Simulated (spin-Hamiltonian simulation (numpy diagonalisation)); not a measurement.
# Angular dependence of the EPR lines of Cu²⁺

Each point is a computed resonance of Cu²⁺ in an elongated octahedron at 34 GHz for one direction of the field in the zy plane; larger points absorb more strongly. Spin S = 1/2; g⊥ = 2.0702 and g∥ = 2.3054; A⊥(⁶³Cu) = −79.7 MHz and A∥(⁶³Cu) = −540 MHz.

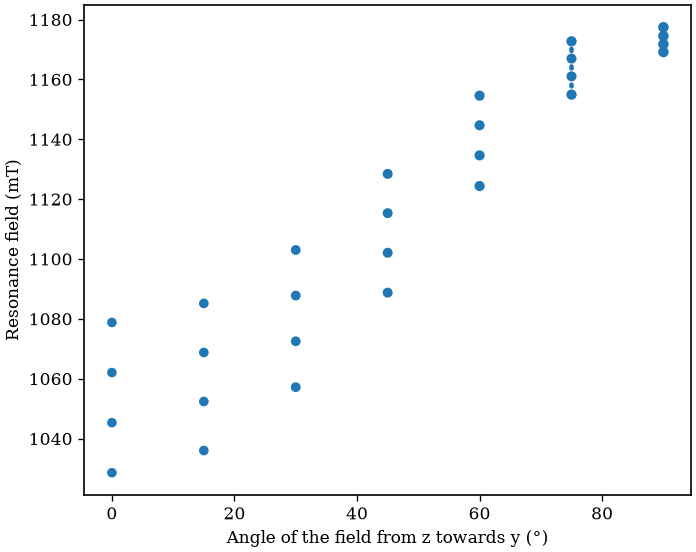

The ⁶³Cu nucleus, with spin 3/2, splits the resonance into four; weaker points in between are transitions in which the nuclear spin turns as well. With the field along z the lines run from 1028.6 to 1078.8 mT, so |A| = g μ_B ΔB/h = 540 MHz for a mean step of 16.74 mT. With the field along y the lines run from 1169.2 to 1177.4 mT, so |A| = g μ_B ΔB/h = 79.8 MHz for a mean step of 2.75 mT.
